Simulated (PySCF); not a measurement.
# Run report: Si4H10O3, geometry relaxation

System: Si4H10O3, SMILES [SiH3]O[SiH](O[SiH3])O[SiH3].
Method: PBE0-D3(BJ)/def2-SVP geometry optimisation, gas phase (PySCF 2.14.0).

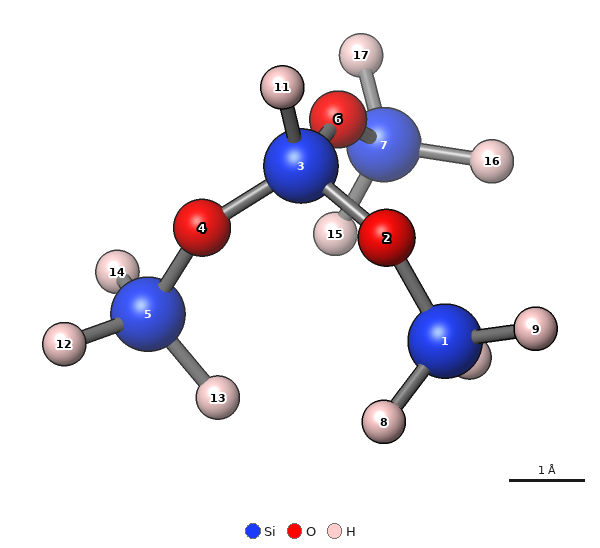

Fig. 1: The structure as given in the input (ball-and-stick view, seen at a tilt; atoms are numbered from 1 in the order of the input). Bond lengths as drawn: H–Si 1.42 to 1.48 Å and O–Si 1.59 to 1.63 Å.

Input:
```
{"job": {"xc": "PBE0", "basis": "def2-SVP", "d3": "d3bj", "grid": 2, "kind": "geom", "shake": 0.01}, "charge": 0, "multiplicity": 1}
Si    -0.873818     2.257537     0.478901
O     -0.905132     1.310811    -0.828180
Si    -0.551367    -0.156118    -1.387180
O     -1.165045    -1.270271    -0.432182
Si    -1.154000    -1.967205     1.028005
O      1.066052    -0.337255    -1.397817
Si     2.436607    -0.213651    -0.517834
H     -2.027099     1.932296     1.305146
H     -1.017144     3.616791    -0.101548
H      0.351937     2.120476     1.235298
H     -1.048148    -0.304674    -2.708274
H     -2.450349    -2.610741     1.125068
H     -0.998764    -0.928256     2.064420
H     -0.056663    -2.910836     1.067300
H      2.201567    -0.725460     0.841351
H      2.813039     1.214199    -0.480057
H      3.368813    -1.027843    -1.272326
```

The first line tells a small driver script what to run in PySCF; the rest is the geometry in Å.

Launched with:
```bash
OMP_NUM_THREADS=1 python <driver script> task.json out
```

What the program printed:
```
step   0  E = -1388.60890044  max force = 0.025838
step   1  E = -1388.62398290  max force = 0.006747
step   2  E = -1388.62445579  max force = 0.001782
step   3  E = -1388.62447814  max force = 0.000858
step   4  E = -1388.62450371  max force = 0.000987
step   5  E = -1388.62452019  max force = 0.001333
step   6  E = -1388.62453411  max force = 0.001060
step   7  E = -1388.62453903  max force = 0.000511
step   8  E = -1388.62453931  max force = 0.000491
step   9  E = -1388.62453983  max force = 0.000461
step  10  E = -1388.62454046  max force = 0.000300
optimisation converged
```

Trajectory as extended XYZ (Å, eV, eV/Å), 11 frames, from step=0 to step=10:
```
17
Properties=species:S:1:pos:R:3:forces:R:3 step=0 energy=-37785.97282
Si   -0.8738    2.2575    0.4789   -0.5926   1.3286  -0.0740
O    -0.9051    1.3108   -0.8282   -0.1705  -0.0537  -0.7744
Si   -0.5514   -0.1561   -1.3872    0.9522   0.2686  -0.7146
O    -1.1650   -1.2703   -0.4322   -0.7795  -0.5474  -0.2126
Si   -1.1540   -1.9672    1.0280   -0.2453   0.0251   0.5456
O     1.0660   -0.3373   -1.3978   -0.2904  -0.0700  -0.4525
Si    2.4366   -0.2137   -0.5178   -0.1143   0.2970  -0.1467
H    -2.0271    1.9323    1.3052   -0.5097  -0.0920   0.5979
H    -1.0171    3.6168   -0.1016    0.0700   0.2966   0.3171
H     0.3519    2.1205    1.2353    0.8139  -0.1116   0.4973
H    -1.0481   -0.3047   -2.7083   -0.4505  -0.1103  -1.0952
H    -2.4503   -2.6107    1.1251   -0.6256  -0.5006   0.3781
H    -0.9988   -0.9283    2.0644    0.0745   0.1831   0.3650
H    -0.0567   -2.9108    1.0673    0.6324  -0.6360   0.2392
H     2.2016   -0.7255    0.8414    0.0694  -0.1476   0.4718
H     2.8130    1.2142   -0.4801    0.2988   0.2422   0.1575
H     3.3688   -1.0278   -1.2723    0.8673  -0.3721  -0.0997
17
Properties=species:S:1:pos:R:3:forces:R:3 step=1 energy=-37786.38324
Si   -0.9216    2.3366    0.4664   -0.1494   0.0996  -0.2709
O    -0.9232    1.3334   -0.8538   -0.0224   0.0341  -0.0260
Si   -0.5493   -0.1595   -1.4263    0.3469   0.1337   0.2102
O    -1.1957   -1.2995   -0.4486   -0.1704  -0.1633   0.0805
Si   -1.2098   -2.0240    1.0427   -0.0187   0.2038  -0.1345
O     1.0857   -0.3390   -1.4457    0.0318   0.0145  -0.0179
Si    2.4937   -0.2186   -0.5728   -0.2628   0.0708  -0.1189
H    -2.0722    2.0129    1.3455   -0.1096  -0.0339   0.1288
H    -1.0488    3.7368   -0.0264    0.0257   0.0102   0.0487
H     0.3400    2.1784    1.2281    0.2049  -0.0259   0.1272
H    -1.0651   -0.3084   -2.7782   -0.1394  -0.0376  -0.2964
H    -2.5131   -2.7043    1.2142   -0.1338  -0.1018   0.0517
H    -1.0415   -0.9868    2.1010    0.0167   0.0299   0.0781
H    -0.1020   -3.0027    1.1304    0.1458  -0.1537   0.0507
H     2.2757   -0.7386    0.8072    0.0188  -0.0362   0.0905
H     2.9153    1.2087   -0.4962    0.0558   0.0270   0.0210
H     3.5223   -1.0256   -1.2675    0.1602  -0.0711  -0.0228
17
Properties=species:S:1:pos:R:3:forces:R:3 step=2 energy=-37786.39610
Si   -0.9282    2.3405    0.4623   -0.0252  -0.0016  -0.0078
O    -0.9254    1.3377   -0.8596   -0.0071   0.0219  -0.0115
Si   -0.5458   -0.1572   -1.4288    0.0916   0.0472  -0.0287
O    -1.2015   -1.2995   -0.4513   -0.0710  -0.0748   0.0494
Si   -1.2166   -2.0241    1.0413    0.0108   0.0359  -0.0157
O     1.0891   -0.3369   -1.4549    0.0029   0.0135  -0.0124
Si    2.4961   -0.2167   -0.5821   -0.0481   0.0047  -0.0005
H    -2.0803    2.0125    1.3532    0.0079  -0.0023   0.0030
H    -1.0474    3.7477   -0.0109    0.0089  -0.0065   0.0069
H     0.3439    2.1733    1.2296    0.0097  -0.0001   0.0084
H    -1.0742   -0.3085   -2.7929   -0.0031  -0.0057   0.0096
H    -2.5261   -2.7089    1.2254    0.0062  -0.0062  -0.0011
H    -1.0408   -0.9902    2.1080    0.0029  -0.0082  -0.0016
H    -0.1070   -3.0170    1.1380   -0.0016  -0.0072   0.0057
H     2.2814   -0.7396    0.8031    0.0034  -0.0064  -0.0044
H     2.9275    1.2097   -0.4958    0.0066  -0.0068  -0.0056
H     3.5457   -1.0229   -1.2643    0.0052   0.0024   0.0064
17
Properties=species:S:1:pos:R:3:forces:R:3 step=3 energy=-37786.39671
Si   -0.9276    2.3364    0.4640   -0.0001  -0.0108   0.0184
O    -0.9259    1.3398   -0.8627   -0.0056   0.0161  -0.0180
Si   -0.5465   -0.1548   -1.4334    0.0338   0.0166   0.0008
O    -1.2040   -1.2981   -0.4550   -0.0441  -0.0331   0.0124
Si   -1.2127   -2.0192    1.0390    0.0150   0.0085  -0.0014
O     1.0876   -0.3352   -1.4599    0.0011   0.0113  -0.0255
Si    2.4903   -0.2168   -0.5814   -0.0037  -0.0041   0.0177
H    -2.0799    2.0064    1.3540    0.0053  -0.0007  -0.0024
H    -1.0409    3.7464   -0.0006    0.0030   0.0001  -0.0007
H     0.3443    2.1618    1.2318   -0.0040   0.0007  -0.0011
H    -1.0772   -0.3069   -2.7967    0.0015  -0.0025   0.0113
H    -2.5208   -2.7051    1.2303    0.0043  -0.0003  -0.0029
H    -1.0317   -0.9846    2.1039    0.0015  -0.0015  -0.0017
H    -0.1036   -3.0136    1.1350   -0.0043   0.0016   0.0002
H     2.2705   -0.7433    0.8016   -0.0012  -0.0018  -0.0042
H     2.9240    1.2085   -0.4913    0.0002  -0.0015  -0.0043
H     3.5445   -1.0217   -1.2585   -0.0027   0.0017   0.0013
17
Properties=species:S:1:pos:R:3:forces:R:3 step=4 energy=-37786.39741
Si   -0.9261    2.3252    0.4711    0.0218  -0.0101   0.0348
O    -0.9270    1.3456   -0.8683   -0.0006   0.0047  -0.0248
Si   -0.5497   -0.1482   -1.4437   -0.0406  -0.0307   0.0508
O    -1.2103   -1.2936   -0.4648   -0.0058   0.0288  -0.0462
Si   -1.2004   -2.0071    1.0322    0.0174  -0.0230   0.0214
O     1.0834   -0.3310   -1.4715    0.0028   0.0084  -0.0385
Si    2.4768   -0.2191   -0.5785    0.0420  -0.0116   0.0303
H    -2.0824    1.9919    1.3541   -0.0014   0.0017  -0.0042
H    -1.0241    3.7419    0.0247   -0.0043   0.0038  -0.0040
H     0.3424    2.1310    1.2412   -0.0116   0.0000  -0.0074
H    -1.0841   -0.2994   -2.8051    0.0041   0.0022   0.0026
H    -2.5051   -2.6937    1.2429   -0.0006   0.0061  -0.0030
H    -1.0050   -0.9688    2.0907   -0.0014   0.0042  -0.0010
H    -0.0917   -3.0031    1.1219   -0.0031   0.0080  -0.0059
H     2.2419   -0.7534    0.7989   -0.0041   0.0048  -0.0009
H     2.9140    1.2042   -0.4792   -0.0055   0.0032   0.0007
H     3.5381   -1.0226   -1.2463   -0.0091  -0.0006  -0.0048
17
Properties=species:S:1:pos:R:3:forces:R:3 step=5 energy=-37786.39786
Si   -0.9252    2.3142    0.4808    0.0233  -0.0055   0.0302
O    -0.9281    1.3525   -0.8720    0.0042  -0.0021  -0.0198
Si   -0.5541   -0.1405   -1.4525   -0.0669  -0.0515   0.0626
O    -1.2173   -1.2881   -0.4753    0.0130   0.0565  -0.0685
Si   -1.1863   -1.9961    1.0240    0.0154  -0.0336   0.0320
O     1.0787   -0.3263   -1.4827    0.0067   0.0075  -0.0318
Si    2.4642   -0.2229   -0.5758    0.0470  -0.0125   0.0233
H    -2.0888    1.9795    1.3532   -0.0045   0.0027  -0.0026
H    -1.0068    3.7372    0.0520   -0.0066   0.0048  -0.0029
H     0.3373    2.0981    1.2549   -0.0098  -0.0009  -0.0072
H    -1.0910   -0.2880   -2.8129    0.0040   0.0045  -0.0038
H    -2.4882   -2.6809    1.2556   -0.0033   0.0076  -0.0024
H    -0.9741   -0.9541    2.0756   -0.0028   0.0049  -0.0005
H    -0.0779   -2.9933    1.1027   -0.0011   0.0081  -0.0080
H     2.2138   -0.7628    0.7966   -0.0036   0.0072   0.0018
H     2.9053    1.1985   -0.4675   -0.0059   0.0043   0.0039
H     3.5293   -1.0271   -1.2365   -0.0090  -0.0020  -0.0064
17
Properties=species:S:1:pos:R:3:forces:R:3 step=6 energy=-37786.39823
Si   -0.9248    2.3022    0.4953    0.0111   0.0009   0.0094
O    -0.9290    1.3617   -0.8730    0.0082  -0.0054  -0.0028
Si   -0.5604   -0.1301   -1.4605   -0.0543  -0.0468   0.0389
O    -1.2265   -1.2806   -0.4880    0.0189   0.0545  -0.0544
Si   -1.1689   -1.9862    1.0126    0.0079  -0.0276   0.0272
O     1.0726   -0.3198   -1.4947    0.0089   0.0064  -0.0066
Si    2.4510   -0.2279   -0.5736    0.0233  -0.0077   0.0017
H    -2.0993    1.9682    1.3531   -0.0042   0.0019   0.0009
H    -0.9870    3.7322    0.0866   -0.0051   0.0031   0.0008
H     0.3290    2.0597    1.2747   -0.0026  -0.0012  -0.0028
H    -1.0991   -0.2701   -2.8208    0.0019   0.0046  -0.0070
H    -2.4686   -2.6659    1.2691   -0.0038   0.0050  -0.0013
H    -0.9345   -0.9417    2.0572   -0.0028   0.0023  -0.0003
H    -0.0618   -2.9856    1.0724    0.0008   0.0041  -0.0067
H     2.1833   -0.7706    0.7943   -0.0011   0.0054   0.0031
H     2.8983    1.1908   -0.4563   -0.0029   0.0028   0.0045
H     3.5162   -1.0365   -1.2282   -0.0043  -0.0024  -0.0044
17
Properties=species:S:1:pos:R:3:forces:R:3 step=7 energy=-37786.39837
Si   -0.9246    2.3003    0.5032   -0.0015   0.0028  -0.0068
O    -0.9290    1.3656   -0.8695    0.0076  -0.0029   0.0101
Si   -0.5634   -0.1256   -1.4606   -0.0187  -0.0212   0.0046
O    -1.2304   -1.2775   -0.4922    0.0081   0.0263  -0.0177
Si   -1.1641   -1.9873    1.0070    0.0015  -0.0104   0.0087
O     1.0702   -0.3166   -1.4971    0.0058   0.0052   0.0107
Si    2.4486   -0.2292   -0.5744   -0.0022  -0.0018  -0.0112
H    -2.1028    1.9671    1.3562   -0.0012  -0.0001   0.0028
H    -0.9826    3.7321    0.0997   -0.0015   0.0006   0.0030
H     0.3265    2.0504    1.2839    0.0024  -0.0010   0.0013
H    -1.1018   -0.2598   -2.8218    0.0001   0.0026  -0.0042
H    -2.4645   -2.6628    1.2704   -0.0017   0.0006  -0.0005
H    -0.9204   -0.9451    2.0519   -0.0011  -0.0005  -0.0002
H    -0.0586   -2.9887    1.0553    0.0013  -0.0002  -0.0030
H     2.1776   -0.7685    0.7941    0.0005   0.0012   0.0018
H     2.9000    1.1883   -0.4572    0.0005   0.0003   0.0019
H     3.5100   -1.0427   -1.2288    0.0001  -0.0015  -0.0012
17
Properties=species:S:1:pos:R:3:forces:R:3 step=8 energy=-37786.39838
Si   -0.9237    2.3017    0.5113   -0.0099   0.0024  -0.0142
O    -0.9288    1.3689   -0.8628    0.0055  -0.0004   0.0164
Si   -0.5660   -0.1212   -1.4584    0.0166   0.0082  -0.0252
O    -1.2334   -1.2748   -0.4946   -0.0072  -0.0071   0.0204
Si   -1.1633   -1.9930    1.0013   -0.0027   0.0063  -0.0110
O     1.0680   -0.3132   -1.4968    0.0001   0.0039   0.0184
Si    2.4489   -0.2292   -0.5770   -0.0181   0.0023  -0.0142
H    -2.1018    1.9674    1.3644    0.0022  -0.0019   0.0032
H    -0.9840    3.7342    0.1098    0.0018  -0.0013   0.0036
H     0.3280    2.0512    1.2904    0.0043  -0.0002   0.0034
H    -1.1039   -0.2490   -2.8206   -0.0012   0.0007   0.0006
H    -2.4653   -2.6650    1.2658    0.0009  -0.0030  -0.0005
H    -0.9134   -0.9562    2.0502    0.0007  -0.0025  -0.0003
H    -0.0598   -2.9968    1.0386    0.0007  -0.0030   0.0005
H     2.1787   -0.7629    0.7940    0.0012  -0.0027  -0.0008
H     2.9055    1.1870   -0.4631    0.0026  -0.0017  -0.0016
H     3.5048   -1.0490   -1.2324    0.0027   0.0000   0.0013
17
Properties=species:S:1:pos:R:3:forces:R:3 step=9 energy=-37786.39839
Si   -0.9238    2.3034    0.5132   -0.0077   0.0014  -0.0097
O    -0.9286    1.3695   -0.8600    0.0049  -0.0015   0.0127
Si   -0.5662   -0.1200   -1.4571    0.0162   0.0112  -0.0237
O    -1.2334   -1.2744   -0.4944   -0.0091  -0.0099   0.0219
Si   -1.1645   -1.9955    1.0001   -0.0018   0.0064  -0.0122
O     1.0678   -0.3121   -1.4958   -0.0027   0.0034   0.0135
Si    2.4501   -0.2292   -0.5786   -0.0123   0.0016  -0.0087
H    -2.1008    1.9684    1.3675    0.0024  -0.0018   0.0024
H    -0.9860    3.7355    0.1109    0.0016  -0.0009   0.0030
H     0.3288    2.0551    1.2917    0.0028   0.0001   0.0024
H    -1.1043   -0.2463   -2.8195   -0.0008   0.0007   0.0016
H    -2.4669   -2.6675    1.2626    0.0011  -0.0028  -0.0007
H    -0.9147   -0.9610    2.0513    0.0007  -0.0022  -0.0004
H    -0.0614   -3.0000    1.0359    0.0001  -0.0023   0.0005
H     2.1818   -0.7627    0.7930    0.0008  -0.0025  -0.0016
H     2.9082    1.1866   -0.4652    0.0020  -0.0014  -0.0020
H     3.5045   -1.0498   -1.2353    0.0018   0.0003   0.0009
17
Properties=species:S:1:pos:R:3:forces:R:3 step=10 energy=-37786.39841
Si   -0.9241    2.3044    0.5140   -0.0048   0.0018  -0.0043
O    -0.9284    1.3699   -0.8585    0.0046  -0.0032   0.0082
Si   -0.5659   -0.1192   -1.4566    0.0069   0.0057  -0.0154
O    -1.2332   -1.2742   -0.4941   -0.0060  -0.0023   0.0121
Si   -1.1651   -1.9966    0.9996   -0.0006   0.0028  -0.0081
O     1.0677   -0.3115   -1.4954   -0.0035   0.0025   0.0078
Si    2.4506   -0.2293   -0.5794   -0.0039   0.0007  -0.0035
H    -2.1007    1.9691    1.3687    0.0019  -0.0016   0.0021
H    -0.9870    3.7363    0.1111    0.0009  -0.0002   0.0024
H     0.3287    2.0572    1.2927    0.0015   0.0002   0.0014
H    -1.1043   -0.2451   -2.8189   -0.0008   0.0008   0.0011
H    -2.4676   -2.6689    1.2611    0.0008  -0.0021  -0.0008
H    -0.9154   -0.9633    2.0519    0.0005  -0.0015   0.0000
H    -0.0623   -3.0015    1.0352   -0.0001  -0.0014   0.0000
H     2.1835   -0.7634    0.7921    0.0004  -0.0018  -0.0013
H     2.9096    1.1862   -0.4661    0.0013  -0.0007  -0.0016
H     3.5046   -1.0500   -1.2371    0.0008   0.0002   0.0002
```

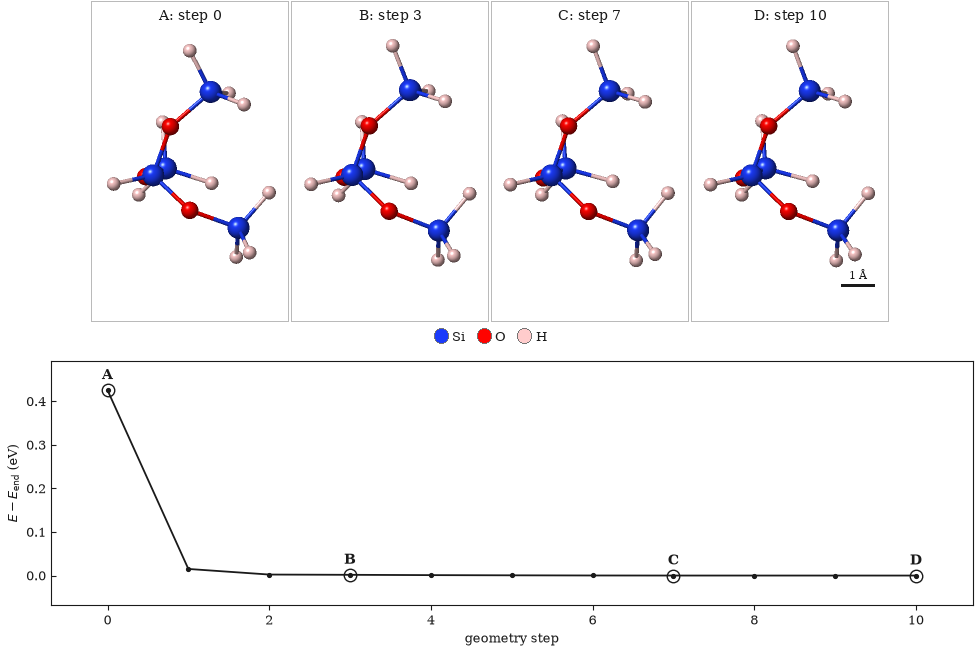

Fig. 2: Frames of the relaxation (ball-and-stick view, seen at a tilt) above the curves, on which the letters mark them (steps are counted from 0).

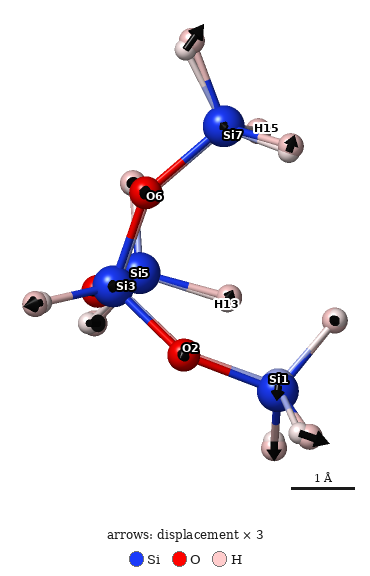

Fig. 3: Start (faint) and end (solid) with the displacements as black arrows, magnified 3 times (ball-and-stick view, seen at a tilt). The two geometries are laid on each other by the best rigid fit. Over 10 geometry steps the energy falls by 0.426 eV. Largest force component: 1.3 eV/Å at the start, 0.015 eV/Å at the end. The atom that moves furthest after the best rigid fit is H12 (0.18 Å). By element the largest moves are H 0.18 Å, Si 0.09 Å, O 0.08 Å. Among the contacts that change: Si3–O4 1.591 → 1.645 Å, Si3–H11 1.419 → 1.470 Å, Si1–H10 1.447 → 1.496 Å, Si1–O2 1.614 → 1.660 Å. Among the angles that change: O2–Si1–H9 102.6° → 108.5°, O4–Si5–H12 104.2° → 108.6°, H12–Si5–H14 112.7° → 109.8°. (Atoms are counted from 1 in the order of the input.)

Key numbers:

- outcome: converged
- total energy: −1388.624540 hartree
- dipole moment: 1.18 D
- point group: C1
- hardware: 1 CPU thread, shared host
- wall time: 3.3 min
- peak memory: 0.82 GiB

Hardware: one thread of Arm Neoverse V1. The machine was shared with other jobs.
